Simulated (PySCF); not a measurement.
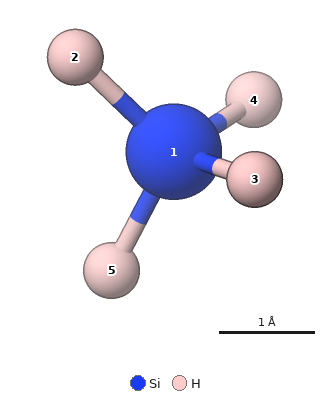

*The input geometry (ball-and-stick view, seen at a tilt; atoms are numbered from 1 in the order of the input).*

Bond lengths as drawn: H–Si 1.48 Å.

Run report: SiH4, single-point calculation

The run: single-point calculation of SiH4. Method and program: RKS wB97M-V/def2-TZVPP (PySCF 2.14.0).

The geometry comes from this level: PBE0-D4/def2-TZVPP.

### The input
```python
import json, numpy as np
from pyscf import gto, scf, dft, mp, cc, lib
mol = gto.M(atom="""
Si    -0.000166     0.000251     0.000065
H     -0.171895     1.229791    -0.813646
H     -0.745460     0.143062     1.275813
H      1.441306    -0.204288     0.289385
H     -0.524612    -1.167558    -0.751307
""", basis='def2-TZVPP', charge=0, spin=0, verbose=3, max_memory=4000)
def mean_field(mol):
    mf = dft.RKS(mol, xc='wb97m_v').density_fit()
    mf.grids.level = 4
    mf.nlcgrids.level = 1
    mf.conv_tol = 1e-10; mf.chkfile = None; mf.max_cycle = 100
    return mf
last = {}
def solved(mol):
    mf = mean_field(mol); mf.kernel(last.get('dm'))
    if not mf.converged: mf = mf.newton().run(mf.mo_coeff, mf.mo_occ).undo_soscf()
    assert mf.converged
    last['dm'] = mf.make_rdm1()
    return mf
out = {}
def energy(mol, gradient=False):
    mf = out['mf'] = solved(mol)
    e = mf.e_tot
    out.update(e=e, ref=mf.e_tot)
    if not gradient: return e
    return e, mf.nuc_grad_method().kernel()
print('Total energy: %.8f Eh' % energy(mol))
mf = out.pop('mf')
out['dipole'] = mf.dip_moment(unit='Debye').tolist()
out['x'] = mol.atom_coords(unit='angstrom').tolist()
json.dump(out, open('result.json', 'w'))
```

Run on 2 threads of Arm Neoverse V1, 24 GiB of memory available, shared host.

Launch command:
```bash
OMP_NUM_THREADS=2 python input.py
```

### Log
```
converged SCF energy = -291.846404665722
Total energy: -291.84640467 Eh
Dipole moment(X, Y, Z, Debye): -0.00000, -0.00000,  0.00002
```

### Key numbers

| quantity | value |
| --- | --- |
| outcome | converged |
| total energy | −7941.5452 eV |
| wall time | 12 s (CPU time 22 s) |
| peak memory | 1.3 GiB |
